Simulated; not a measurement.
**AlF₂H₄NS: density, localisation and related maps**

The calculation's input:

```
crystal:
  periodic: [false, false, false]
  atoms:
    - {symbol: Al, position_ang: [-0.438977, 0.503520, -0.564966]}
    - {symbol: S, position_ang: [1.517779, 1.288922, -1.201981]}
    - {symbol: F, position_ang: [-1.105332, -0.686486, -1.516287]}
    - {symbol: F, position_ang: [-1.468206, 1.613716, 0.118928]}
    - {symbol: H, position_ang: [0.892089, -0.615874, 1.318176]}
    - {symbol: N, position_ang: [-0.095685, -0.599879, 1.083960]}
    - {symbol: H, position_ang: [1.712247, 0.264005, -2.049664]}
    - {symbol: H, position_ang: [-0.407575, -1.555733, 0.939843]}
    - {symbol: H, position_ang: [-0.606239, -0.212091, 1.871989]}
basis:
  gaussian: {orbitals: def2-TZVPP}
hamiltonian: {xc: pbe0, dispersion: d4}
output: {orbitals: {seedname: orbitals}}
```

Command:

```sh
dft run in.yaml --threads 4 --pin off --events-out ev --progress --plain --max-ram 9574MiB
```

The reactant side of a reaction path; geometry: PBE0-D4/def2-TZVP.

Method: RKS PBE0-D4/def2-TZVPP.

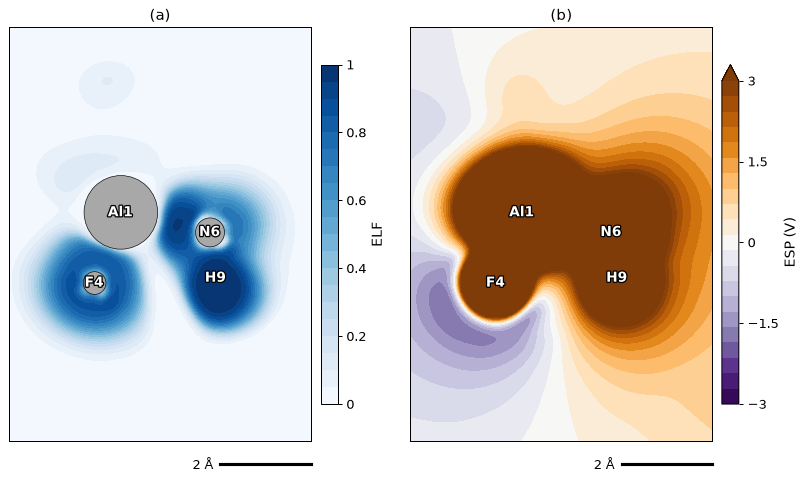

Figure 1. (a) electron localisation function; (b) electrostatic potential on the plane of atoms Al1, N6 and H9. Grey discs cover the atomic cores in the ELF map.

### What do the fields say about this system?

- Atoms in the plane: Al, F, N and H.
- Al–F (1.66 Å): the ELF peaks at about 0.85 in the valence shell of F, 0.5 Å from its nucleus, and is about 0.40 at the midpoint.
- Al–N (2.01 Å): the ELF peaks at about 0.95 in the valence shell of N, 0.7 Å from its nucleus, and is about 0.80 at the midpoint.
- N–H (1.02 Å): the ELF climbs to about 1 towards the hydrogen, as it does in any bond to H (a covalent bond by its length).
- The ELF also peaks beside F4, away from the bonds: lone-pair regions.
- In this plane, outside the dense part of the molecule, the potential is most negative (−1.8 V) near F4.

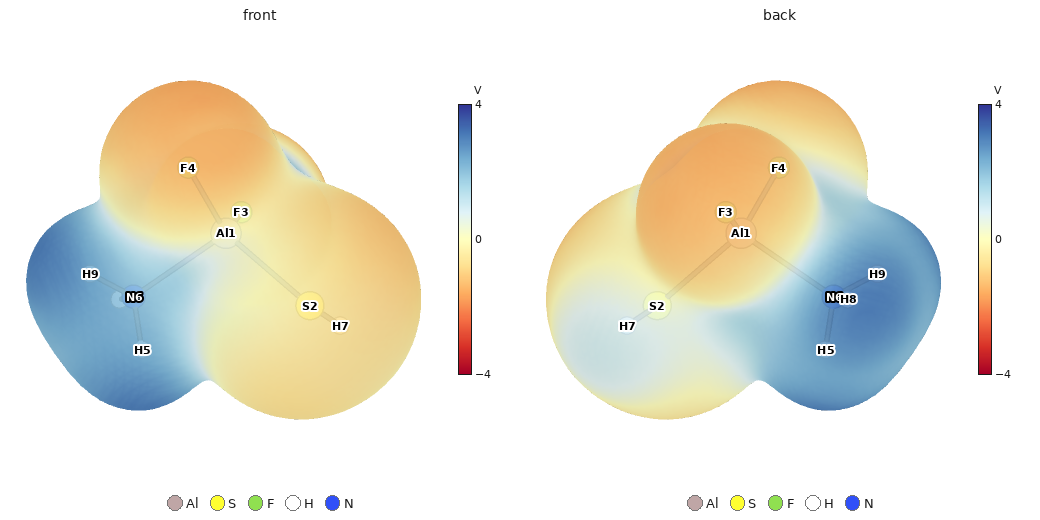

Figure 2. The electrostatic potential painted on the density surface at 0.002 e/bohr³, seen from the front and from behind; red is negative and blue positive.

### Describe the electrostatic potential map.

The most negative region (about −1.6 V) lies over F3 and F4, the most positive (about +3.1 V) over H5, H8 and H9.

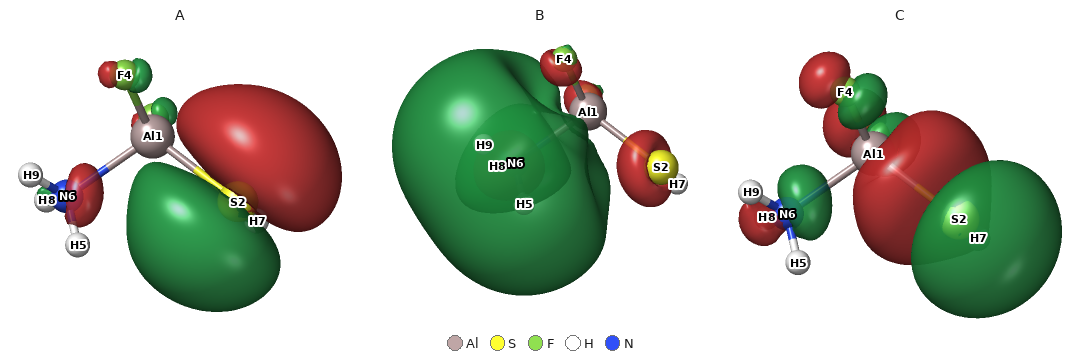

Figure 3. Three frontier orbitals at ±0.06 Å⁻³ᐟ² (green and red are the two phases), in no order.

### Which picture is the HOMO−1, the HOMO and the LUMO?

C is the HOMO−1 (−8.51 eV). Its weight (Hirshfeld) is mainly on S2 (about 75 %) and Al1 (about 15 %); largely a lone pair of S2. A is the HOMO (−7.21 eV). It lies mainly on S2 (about 85 %); largely a lone pair of S2. B is the LUMO (−0.38 eV). Its weight (Hirshfeld) is mainly on H8 (about 20 %), H5 (about 20 %), H9 (about 20 %), N6 (about 20 %) and Al1 (about 15 %).

### What is the HOMO–LUMO gap?

6.83 eV between the orbital energies.

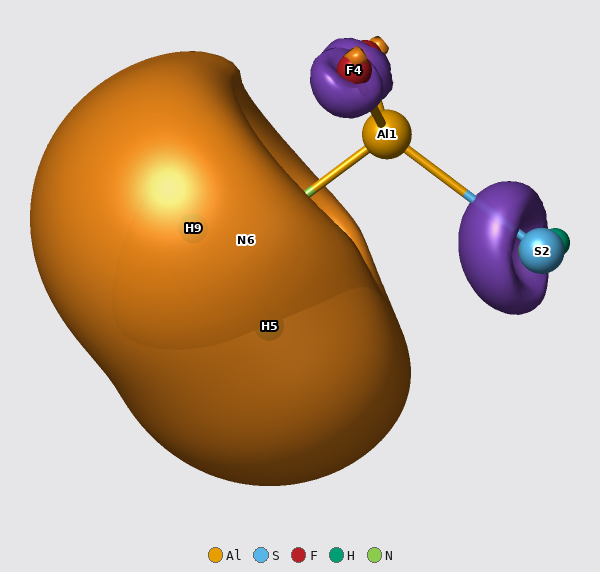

Figure 4. One frontier orbital at ±0.08 Å⁻³ᐟ² (orange and purple are the two phases), seen at a tilt.

### Which orbital is it: HOMO or LUMO?

The LUMO, at −0.38 eV. It lies mainly on H8 (about 20 %), H5 (about 20 %), H9 (about 20 %), N6 (about 20 %) and Al1 (about 15 %).

The PBE0-D4/def2-TZVPP run behind this (9 atoms in its input) took 1.4 s of wall time on 4 threads of Intel Xeon 6975P-C. The host was shared with other jobs. The program was a development build.
